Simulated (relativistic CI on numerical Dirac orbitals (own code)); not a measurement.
Run report: Ni²⁺, relativistic CI calculation

System: Ni²⁺.
Method: Dirac-Coulomb-Breit CI, KLI orbitals optimised for each configuration, model QED (radiative potential, 1s self-energy scaled to tabulated hydrogen-like ionisation energies), valence Slater integrals scaled by 0.7, multiplet model of photoemission in the sudden approximation in a parametric crystal field (relativistic CI on numerical Dirac orbitals, in-house).

Input:
```
atom Ni  Z=28  charge=2  electrons=26
nucleus A=58  rms_radius_fm=3.7757
hamiltonian dirac-coulomb  breit=on  qed=on  c_scale=1
orbitals kli  potential=per-configuration
slater_scale 0.7
correlation none
mixing on
configurations
  [Ar] 3d8
  [He] 2s2 2p5 3s2 3p6 3d8
end
photoemission 2p T=300 lorentz=0.5 gauss=0.6
crystal_field Td 10Dq=-8600
```

The program writes its results to a structured record and prints no log; tables and figures of this report are taken from that record.

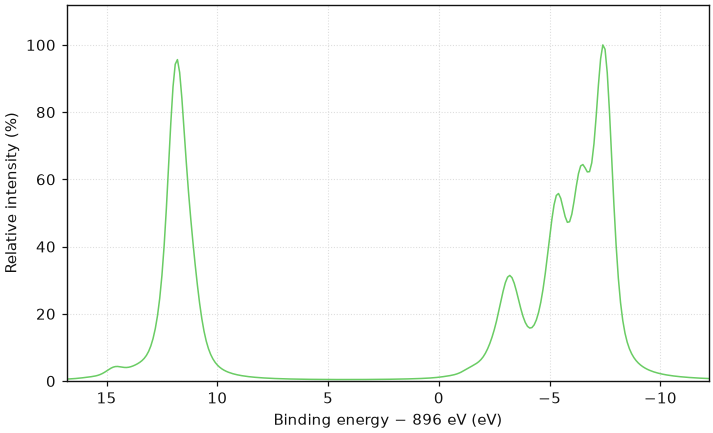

*2p photoemission of Ni²⁺ (nickel, Z = 28), [Ar] 3d⁸, in a field of Td symmetry with 10Dq = −8,600 cm⁻¹. Multiplet model: relativistic Dirac–Coulomb–Breit theory, one configuration a step, Slater integrals scaled by 0.7, 300 K, Voigt broadening (Lorentzian 0.5 eV, Gaussian 0.6 eV full widths), computed with a radial Dirac CI code.*

The main maxima lie at 888.6 eV (100), 889.5 eV (64), 890.6 eV (56), 892.8 eV (31) and 907.8 eV (96), heights in % of the largest; the centroid is at 895.9 eV. The ground state has S = 1.00.

Summary:

| quantity | value |
| --- | --- |
| outcome | converged |
| hardware | 1 CPU thread, shared host |

Notes:

Limits: free-ion energies without screening by ligands, so binding energies differ from solids by tens of eV.
